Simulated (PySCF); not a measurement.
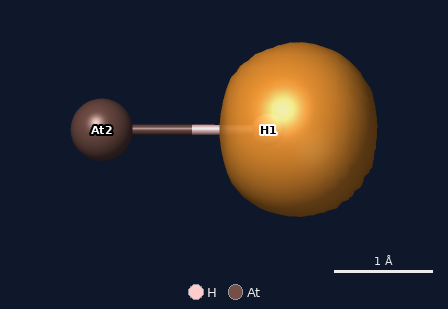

Figure. HAt. Isosurface of the electron localisation function at 0.85 (orange), seen from one side. Core shells and regions of very low density are left out.

Core potentials replace the inner electrons of At.

Method: PBE0/def2-SVPD, non-relativistic Hamiltonian with scalar-relativistic core potentials where named, at a bond length of 1.708 Å in PySCF.

```xyz
2

H     0.0000    0.0000   -1.6998
At    0.0000    0.0000    0.0082
```

> Describe the localisation domains.

At this value the surface marks out one region around a hydrogen nucleus. Along the contacts the grid gives the following. At–H (1.71 Å): the ELF climbs to about 1 towards the hydrogen, as it does in any bond to H.
